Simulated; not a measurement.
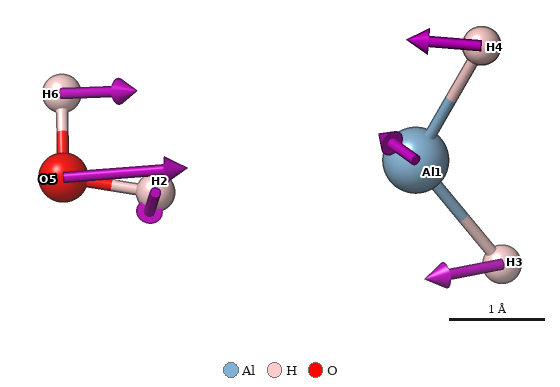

This is a relaxation of AlH4O (multiplicity 2). The starting structure is drawn; purple arrows show the displacements, at their true length. The two geometries are superimposed by the best rigid fit.

Style: ball-and-stick. Shown at a tilt.

The run was meant to prepare an end point of a later path (reaction) calculation, from a guessed geometry; whether the relaxed structure still is that end point isn't judged here.

Theory: UKS r2SCAN/cc-pVDZ. Settings: collinear spin; force threshold 0.03 eV/Å; at most 50 steps.

Question: Which element moves most?

Answer: Oxygen: up to 1.33 Å, against 0.98 Å for hydrogen.

Question: What did the optimiser do to the structure, and how much energy did it gain?

Answer: The largest move after the best rigid fit is that of O5, 1.33 Å. By element the largest moves are O 1.33 Å, H 0.98 Å, Al 0.66 Å. Some distances before and after: Al1–O5 3.715 → 2.087 Å, H2–O5 0.988 → 0.972 Å, Al1–H3 1.605 → 1.612 Å, Al1–H4 1.606 → 1.613 Å. New bonds form, among them: Al1–O5 (3.72 → 2.09 Å). Bond angles that change, for instance: H2–O5–H6 101.7° → 105.4°. Over 20 accepted moves (24 points after the start) the energy falls by 0.961 eV. Largest force component: 0.64 eV/Å at the start, 0.014 eV/Å at the end. The line search rejected the trial steps at points 4, 6, 11, 22 of the run, counted from 0.

Limits of the set-up: the start holds two separate molecules, 2.8 Å apart at their closest, whose relative position is a soft coordinate and is computed without a dispersion correction.

Time and hardware: the r2SCAN/cc-pVDZ relaxation behind this (6 atoms in its input) took 98 s of wall time on one thread of Arm Neoverse V1, with a peak memory of 0.15 GiB. The command was `dft run input.yaml --threads 1 --pin off --max-ram 2048MiB --backend cpu --events-out ev --progress --plain --runs-dir out`. The host was shared, so the time is rough. The program was a development build.
